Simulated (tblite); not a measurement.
Run report: C$_{5}$H$_{7}$Ge (charge +1), geometry relaxation (part 1 of 3)

- system: C$_{5}$H$_{7}$Ge, charge +1
- method: GFN2-xTB geometry optimisation, gas phase (tblite 0.8.0)

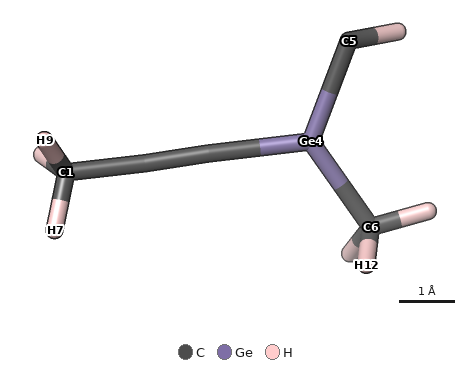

Fig. 1: The input geometry (stick view, seen on its broad side; atoms are numbered from 1 in the order of the input). Sticks mark near contacts. Bond lengths as drawn: C–C 1.19 to 1.45 Å, C–Ge 1.89 to 2.01 Å and C–H 1.07 to 1.10 Å.

The input
```
{"job": {"kind": "relax", "xc": "GFN2-xTB", "basis": "xTB"}, "charge": 1, "multiplicity": 1}
C      3.796700     0.140200    -0.356700
C      2.381400     0.264000    -0.069500
C      1.225700     0.341900     0.217400
Ge    -0.623900     0.497400     0.592500
C     -1.359000    -0.758100     1.981800
C     -1.659600     1.875100    -0.351100
H      4.136900     1.071300    -0.826400
H      3.950300    -0.674300    -1.035900
H      4.356500    -0.049400     0.558500
H     -2.396800    -1.008600     1.729200
H     -1.494700     1.771000    -1.423600
H     -1.297400     2.853100    -0.033900
H     -2.721900     1.790700    -0.098400
```

The first line tells a small driver script what to run in tblite; the rest is the geometry in Å.

Run on 1 CPU thread, shared host.

Run as:
```bash
OMP_NUM_THREADS=1 python <driver script> task.json out
```

The program's output
```
step      E/eV     max force
  0    -422.04118    3.380
  1    -421.93354    6.019
  2    -422.12092    0.655
  3    -422.13339    0.432
  4    -422.14996    0.626
  5    -422.16521    0.566
  6    -422.18317    0.765
  7    -422.21276    0.835
  8    -422.24093    0.805
  9    -422.26858    0.522
 10    -422.28841    0.558
 11    -422.31000    0.625
 12    -422.31995    0.657
 13    -422.33400    0.305
 14    -422.33905    0.151
 15    -422.34412    0.210
 16    -422.34609    0.188
 17    -422.34863    0.134
 18    -422.34961    0.075
 19    -422.35038    0.070
 20    -422.35099    0.083
 21    -422.35156    0.083
 22    -422.35203    0.056
 23    -422.35241    0.055
 24    -422.35271    0.052
 25    -422.35300    0.060
 26    -422.35344    0.078
 27    -422.35414    0.115
 28    -422.35498    0.109
 29    -422.35562    0.063
 30    -422.35599    0.048
 31    -422.35632    0.068
 32    -422.35673    0.084
 33    -422.35715    0.064
 34    -422.35748    0.054
 35    -422.35777    0.057
 36    -422.35819    0.086
 37    -422.35902    0.129
 38    -422.36053    0.142
 39    -422.36234    0.122
 40    -422.36376    0.125
 41    -422.36492    0.098
 42    -422.36637    0.104
 43    -422.36829    0.105
 44    -422.37111    0.135
 45    -422.37348    0.136
 46    -422.37626    0.133
 47    -422.37958    0.154
 48    -422.38481    0.224
 49    -422.38919    0.281
 50    -422.39610    0.215
 51    -422.40286    0.242
 52    -422.41485    0.517
 53    -422.43094    0.817
 54    -422.45594    1.299
 55    -422.49244    1.729
 56    -422.53581    2.552
 57    -422.60722    3.517
 58    -422.73560    5.080
 59    -423.13083    6.889
 60    -423.87378    5.851
 61    -424.19849    3.314
 62    -424.61072    5.359
 63    -424.78664    4.833
 64    -425.19207    1.858
 65    -425.30864    1.311
 66    -425.46271    1.177
 67    -425.64138    1.136
 68    -425.65958    1.765
 69    -425.71502    0.590
 70    -425.74716    0.656
 71    -425.77580    0.875
 72    -425.79567    0.677
 73    -425.81391    0.374
 74    -425.83108    0.339
 75    -425.84536    0.447
 76    -425.85793    0.374
 77    -425.87129    0.281
 78    -425.89799    0.579
 79    -425.91022    0.507
 80    -425.93023    0.403
 81    -425.93913    0.273
 82    -425.94725    0.351
 83    -425.95418    0.346
 84    -425.95887    0.229
 85    -425.96174    0.154
 86    -425.96336    0.160
 87    -425.96455    0.123
 88    -425.96524    0.070
 89    -425.96588    0.114
 90    -425.96651    0.146
 91    -425.96731    0.118
 92    -425.96841    0.097
 93    -425.97009    0.141
 94    -425.97251    0.250
 95    -425.97558    0.294
 96    -425.97882    0.195
 97    -425.98141    0.120
 98    -425.98311    0.153
 99    -425.98466    0.199
100    -425.98622    0.172
101    -425.98787    0.126
102    -425.98860    0.213
103    -425.99009    0.125
104    -425.99061    0.096
105    -425.99131    0.066
106    -425.99171    0.067
107    -425.99296    0.111
108    -425.99384    0.091
109    -425.99447    0.080
110    -425.99478    0.045
111    -425.99497    0.031
112    -425.99510    0.036
113    -425.99522    0.030
114    -425.99532    0.034
115    -425.99546    0.033
116    -425.99564    0.040
117    -425.99582    0.038
118    -425.99604    0.042
119    -425.99643    0.055
120    -425.99697    0.052
121    -425.99764    0.071
122    -425.99831    0.073
123    -425.99891    0.064
124    -425.99943    0.057
125    -425.99989    0.059
126    -426.00031    0.061
127    -426.00065    0.054
128    -426.00092    0.040
129    -426.00113    0.048
130    -426.00134    0.046
131    -426.00158    0.032
132    -426.00187    0.043
133    -426.00219    0.062
134    -426.00253    0.087
135    -426.00289    0.108
136    -426.00338    0.123
137    -426.00413    0.134
138    -426.00537    0.177
139    -426.00726    0.248
140    -426.00963    0.265
141    -426.01163    0.176
142    -426.01242    0.112
143    -426.01398    0.070
144    -426.01392    0.077
145    -426.01428    0.035
146    -426.01433    0.032
147    -426.01439    0.019
148    -426.01442    0.009
149    -425.98074    0.840
150    -426.00455    0.426
151    -426.01249    0.235
152    -426.01303    0.279
153    -426.01413    0.075
154    -426.01441    0.042
155    -426.01445    0.037
156    -426.01452    0.012
157    -426.01452    0.010
```

Trajectory as extended XYZ (Å, eV, eV/Å), 37 of the 158 frames kept, from step=0 to step=157
```
13
Properties=species:S:1:pos:R:3:forces:R:3 step=0 energy=-422.04118
C     3.7967    0.1402   -0.3567   -0.8720   0.8250   0.3600
C     2.3814    0.2640   -0.0695    3.2930  -0.4360  -0.6250
C     1.2257    0.3419    0.2174   -2.6950   0.2360   0.6240
Ge   -0.6239    0.4974    0.5925    0.0070  -0.8580   0.4160
C    -1.3590   -0.7581    1.9818    0.3280   0.6390  -0.2780
C    -1.6596    1.8751   -0.3511   -0.1920   0.3820   0.0420
H     4.1369    1.0713   -0.8264    0.0340  -0.2040   0.1080
H     3.9503   -0.6743   -1.0359    0.0710  -0.4690  -0.3940
H     4.3565   -0.0494    0.5585   -0.0590   0.0400   0.0000
H    -2.3968   -1.0086    1.7292    0.0040  -0.2060  -0.0960
H    -1.4947    1.7710   -1.4236   -0.0590  -0.0230  -0.0210
H    -1.2974    2.8531   -0.0339    0.0140   0.1070  -0.0310
H    -2.7219    1.7907   -0.0984    0.1250  -0.0320  -0.1030
13
Properties=species:S:1:pos:R:3:forces:R:3 step=4 energy=-422.14996
C     3.7831    0.1520   -0.3544   -0.0340   0.0360   0.0120
C     2.3922    0.2512   -0.0625    0.5220  -0.1210  -0.0970
C     1.2150    0.3450    0.2192   -0.6060   0.0380   0.1520
Ge   -0.6316    0.4529    0.6057    0.0600  -0.0740  -0.2770
C    -1.3529   -0.7183    1.9664   -0.1430   0.3260   0.0450
C    -1.6611    1.8886   -0.3474    0.0570  -0.0100   0.1020
H     4.1428    1.0693   -0.8242   -0.0140  -0.0330   0.0360
H     3.9506   -0.6806   -1.0422   -0.0350   0.0060  -0.0040
H     4.3519   -0.0452    0.5569   -0.0550   0.0390  -0.0240
H    -2.3824   -1.0234    1.7254    0.1960  -0.2430  -0.0170
H    -1.4988    1.7691   -1.4210    0.0020  -0.0380   0.0700
H    -1.2950    2.8642   -0.0341    0.0340   0.0630   0.0230
H    -2.7193    1.7893   -0.1040    0.0170   0.0110  -0.0210
13
Properties=species:S:1:pos:R:3:forces:R:3 step=9 energy=-422.26858
C     3.7665    0.1510   -0.3540    0.1810  -0.0870   0.0210
C     2.3832    0.2110   -0.0463   -0.3050   0.2050  -0.0830
C     1.2022    0.3450    0.2218    0.4800  -0.0930  -0.1840
Ge   -0.6366    0.3802    0.4969   -0.2420   0.1840   0.3930
C    -1.4367   -0.5053    1.9644   -0.1400   0.1990  -0.3140
C    -1.6446    1.9022   -0.3147   -0.1080  -0.0230  -0.1750
H     4.1385    1.0671   -0.8120   -0.1670   0.0550  -0.0230
H     3.9347   -0.6767   -1.0448    0.0340  -0.0380  -0.0060
H     4.3320   -0.0264    0.5565    0.1070  -0.0870   0.1170
H    -2.2669   -1.1711    1.7258    0.0580  -0.1940   0.1630
H    -1.4964    1.7523   -1.3835    0.0840   0.1070  -0.1790
H    -1.2738    2.8883   -0.0171    0.0460  -0.2950   0.0920
H    -2.7078    1.7967   -0.1091   -0.0260   0.0660   0.1770
13
Properties=species:S:1:pos:R:3:forces:R:3 step=13 energy=-422.33400
C     3.7832    0.1412   -0.3477   -0.1400   0.0510  -0.0330
C     2.3882    0.2310   -0.0702    0.1670  -0.0670   0.1010
C     1.2115    0.3337    0.2047   -0.3010   0.0490   0.0060
Ge   -0.6440    0.4120    0.5067    0.2600  -0.0730   0.0090
C    -1.5102   -0.4312    1.9268   -0.1510  -0.0330   0.0030
C    -1.6592    1.8947   -0.3364    0.0340  -0.0300   0.0140
H     4.1084    1.0728   -0.8109    0.1210  -0.0320   0.0140
H     3.9392   -0.6833   -1.0456    0.1050   0.0110   0.0470
H     4.3443   -0.0372    0.5730   -0.0560   0.0070  -0.1280
H    -2.2167   -1.2441    1.7608    0.0690  -0.0260   0.0900
H    -1.4820    1.7678   -1.4044   -0.1210   0.0930  -0.0870
H    -1.2561    2.8449    0.0072    0.0690   0.0360   0.0400
H    -2.7121    1.8119   -0.0801   -0.0560   0.0160  -0.0760
13
Properties=species:S:1:pos:R:3:forces:R:3 step=17 energy=-422.34863
C     3.7758    0.1430   -0.3518    0.0740  -0.0090  -0.0060
C     2.3887    0.2258   -0.0564   -0.0150   0.0000   0.0010
C     1.2060    0.3357    0.1936    0.0160   0.0180   0.0010
Ge   -0.6361    0.4049    0.5047   -0.1330  -0.0110  -0.0090
C    -1.5600   -0.3963    1.9143    0.0320  -0.0090   0.0380
C    -1.6566    1.8906   -0.3394    0.0010   0.0080  -0.0180
H     4.1162    1.0711   -0.8087    0.0280   0.0170  -0.0220
H     3.9531   -0.6832   -1.0404    0.0070  -0.0110  -0.0260
H     4.3388   -0.0378    0.5625    0.0290  -0.0030   0.0440
H    -2.1796   -1.2797    1.7852   -0.0300  -0.0250   0.0290
H    -1.4984    1.7874   -1.4149   -0.0600   0.0610   0.0050
H    -1.2403    2.8332    0.0203    0.0150  -0.0410   0.0000
H    -2.7134    1.8194   -0.0853    0.0350   0.0040  -0.0370
13
Properties=species:S:1:pos:R:3:forces:R:3 step=22 energy=-422.35203
C     3.7814    0.1430   -0.3511   -0.0330   0.0020   0.0140
C     2.3889    0.2258   -0.0547   -0.0150   0.0090  -0.0130
C     1.2042    0.3403    0.1924    0.0460  -0.0150  -0.0080
Ge   -0.6484    0.3986    0.5011    0.0300  -0.0190  -0.0430
C    -1.5590   -0.4036    1.9237    0.0150  -0.0170  -0.0120
C    -1.6572    1.8915   -0.3455   -0.0150   0.0040  -0.0140
H     4.1258    1.0705   -0.8114   -0.0160  -0.0330   0.0280
H     3.9586   -0.6832   -1.0429   -0.0160   0.0270   0.0330
H     4.3442   -0.0380    0.5661   -0.0150   0.0090  -0.0280
H    -2.1843   -1.2861    1.7993    0.0170   0.0100   0.0320
H    -1.5151    1.8073   -1.4236    0.0160   0.0140  -0.0160
H    -1.2319    2.8254    0.0240    0.0050  -0.0100   0.0070
H    -2.7131    1.8225   -0.0937   -0.0180   0.0200   0.0180
13
Properties=species:S:1:pos:R:3:forces:R:3 step=26 energy=-422.35344
C     3.7794    0.1431   -0.3474    0.0180   0.0070  -0.0120
C     2.3883    0.2275   -0.0582    0.0050  -0.0080   0.0180
C     1.2050    0.3389    0.1913   -0.0780  -0.0070   0.0030
Ge   -0.6503    0.3893    0.4877   -0.0380   0.0090  -0.0150
C    -1.5543   -0.4054    1.9219    0.0450   0.0070  -0.0510
C    -1.6608    1.8926   -0.3515    0.0170  -0.0180   0.0150
H     4.1263    1.0666   -0.8073    0.0080   0.0560  -0.0140
H     3.9566   -0.6803   -1.0387   -0.0010  -0.0460  -0.0160
H     4.3445   -0.0365    0.5662   -0.0090  -0.0100   0.0410
H    -2.1791   -1.2904    1.8156    0.0190   0.0120   0.0200
H    -1.5191    1.8210   -1.4312   -0.0040  -0.0010   0.0150
H    -1.2258    2.8180    0.0285    0.0000  -0.0070   0.0030
H    -2.7164    1.8298   -0.0929    0.0170   0.0060  -0.0080
13
Properties=species:S:1:pos:R:3:forces:R:3 step=31 energy=-422.35632
C     3.7752    0.1462   -0.3421   -0.0120  -0.0060   0.0150
C     2.3807    0.2273   -0.0572   -0.0110  -0.0050  -0.0020
C     1.1940    0.3301    0.1848    0.0450  -0.0190  -0.0470
Ge   -0.6653    0.3705    0.4443    0.0000   0.0260   0.0040
C    -1.5248   -0.4106    1.9011    0.0050  -0.0190   0.0150
C    -1.6629    1.8933   -0.3590    0.0000   0.0420  -0.0090
H     4.1274    1.0719   -0.7994   -0.0320  -0.0360   0.0090
H     3.9497   -0.6839   -1.0301    0.0080   0.0390   0.0160
H     4.3358   -0.0350    0.5761   -0.0300   0.0030  -0.0060
H    -2.1577   -1.2929    1.8605    0.0140  -0.0130   0.0120
H    -1.5289    1.8485   -1.4406   -0.0080  -0.0090  -0.0030
H    -1.2114    2.8021    0.0398    0.0160   0.0230   0.0060
H    -2.7175    1.8466   -0.0945    0.0060  -0.0260  -0.0100
13
Properties=species:S:1:pos:R:3:forces:R:3 step=35 energy=-422.35777
C     3.7707    0.1462   -0.3363   -0.0010  -0.0060   0.0020
C     2.3769    0.2243   -0.0572   -0.0100  -0.0220  -0.0240
C     1.1877    0.3205    0.1693   -0.0400  -0.0040  -0.0130
Ge   -0.6714    0.3704    0.4275   -0.0110  -0.0090   0.0190
C    -1.5069   -0.4170    1.8929   -0.0010  -0.0150   0.0250
C    -1.6621    1.9033   -0.3634    0.0090  -0.0210   0.0030
H     4.1197    1.0707   -0.7952    0.0020   0.0150   0.0140
H     3.9501   -0.6801   -1.0249    0.0170  -0.0170  -0.0050
H     4.3244   -0.0346    0.5847    0.0110   0.0080   0.0150
H    -2.1425   -1.2983    1.8841    0.0370  -0.0030  -0.0080
H    -1.5351    1.8581   -1.4459    0.0160   0.0330   0.0030
H    -1.2011    2.8036    0.0462   -0.0380   0.0130  -0.0400
H    -2.7161    1.8470   -0.0980    0.0090   0.0270   0.0100
13
Properties=species:S:1:pos:R:3:forces:R:3 step=39 energy=-422.36234
C     3.7499    0.1416   -0.3127   -0.0110   0.0080  -0.0360
C     2.3487    0.1945   -0.0752   -0.0380  -0.0340   0.0280
C     1.1495    0.2781    0.0953   -0.0730  -0.0200   0.0460
Ge   -0.7100    0.3552    0.3661    0.0180  -0.0010   0.0140
C    -1.4459   -0.4357    1.8786    0.0290  -0.0120   0.0490
C    -1.6559    1.9270   -0.3817   -0.0370   0.0000  -0.0120
H     4.0898    1.0714   -0.7610    0.0470   0.1110  -0.0190
H     3.9640   -0.6735   -1.0009    0.0450  -0.0990  -0.0300
H     4.2844   -0.0242    0.6213   -0.0010  -0.0180   0.0460
H    -2.0426   -1.3377    1.9777    0.0590   0.0070  -0.0600
H    -1.5472    1.9276   -1.4649    0.0270  -0.0270  -0.0630
H    -1.1865    2.8129    0.0431    0.0340   0.0460   0.0320
H    -2.7040    1.8769   -0.1020   -0.1000   0.0390   0.0060
13
Properties=species:S:1:pos:R:3:forces:R:3 step=44 energy=-422.37111
C     3.7321    0.1363   -0.3071   -0.0260  -0.0260   0.0240
C     2.3225    0.1539   -0.0895   -0.0040   0.0340  -0.0290
C     1.1176    0.2339    0.0510    0.0450  -0.0110   0.0540
Ge   -0.7380    0.3661    0.3527   -0.0040   0.0410   0.0590
C    -1.3856   -0.4467    1.9021    0.0440  -0.0110  -0.0330
C    -1.6629    1.9578   -0.3921    0.0010  -0.0170  -0.0170
H     4.0639    1.0864   -0.7336   -0.0370  -0.1100   0.0070
H     3.9906   -0.6821   -0.9841   -0.0130   0.0910   0.0370
H     4.2413   -0.0188    0.6471   -0.0190  -0.0020  -0.0390
H    -1.9495   -1.3712    1.9912    0.0600   0.0000  -0.0270
H    -1.5353    1.9452   -1.4780   -0.0700   0.0230   0.0790
H    -1.1873    2.8466    0.0318   -0.0360  -0.0900  -0.0210
H    -2.7150    1.9065   -0.1077    0.0580   0.0780  -0.0940
```

Run time: the GFN2-xTB geometry optimisation behind this (13 atoms in its input) took 1.4 s on one thread of Arm Neoverse N1. The machine was shared, so the time is rough.
